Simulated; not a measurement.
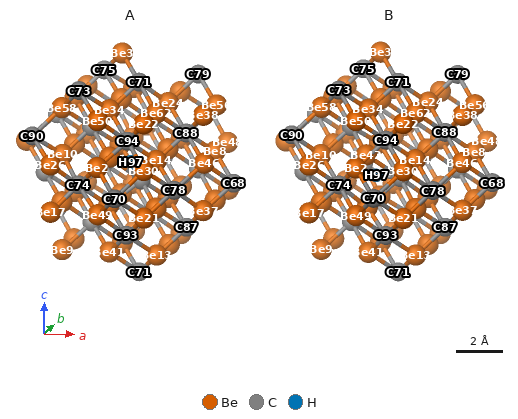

Two geometries of a defect cell of composition Be64C32H (cell charge −1), drawn at one scale. One is the start of a relaxation, the other its converged end. A ball-and-stick model of the atoms within 5.0 Å of the atom that moves most (axes of the cell of the calculation (origin shifted)), seen slightly off an axis.

Level of theory: DFT, PBEsol, PAW, plane waves. (plane-wave cutoff 420 eV; k-point mesh 1 × 1 × 1; mesh shifted by (0.25, 0.25, 0.25); no spin polarisation; atoms relaxed in a fixed cell; force threshold 0.03 eV/Å; at most 80 steps)

### Which geometry has the lower energy?

Structure B is the relaxed one. Over 15 accepted moves (19 points after the start) the energy falls by 2.869 eV per cell of the calculation. Largest force component: 5.5 eV/Å at the start, 0.017 eV/Å at the end. The line search rejected the trial steps at points 4, 8, 13, 17 of the run. The largest move is that of the H atom, 0.89 Å along [−1 −1 −1]. Largest moves by element: H 0.89 Å, Be 0.20 Å, C 0.12 Å. The lattice vectors keep their values. Some distances before and after: Be–H 1.098 → 1.696 Å, Be–C 1.912 → 2.104 Å, Be–C 1.869 → 2.035 Å, Be–C 1.700 → 1.854 Å. Bond angles that change, for instance: C–Be–C 115.0° → 104.8°, C–Be–C 114.4° → 104.8°, C–Be–C 112.6° → 105.7°.

Limits of the set-up: the cell is charged, on a uniform background, and energies carry no finite-size correction.

Time and hardware: the PBEsol relaxation behind this (97 atoms in its input) needed 35 s of wall time on one NVIDIA H100 GPU, with 2 threads of AMD EPYC 7R13. Launch command: `dft run in.yaml --threads 2 --pin off --max-ram 20900MiB --runs-dir r --events-out ev --progress --plain --backend cuda --devices 0, --max-vram 18GiB`. The host was shared, so the time is rough. The program was a development build.
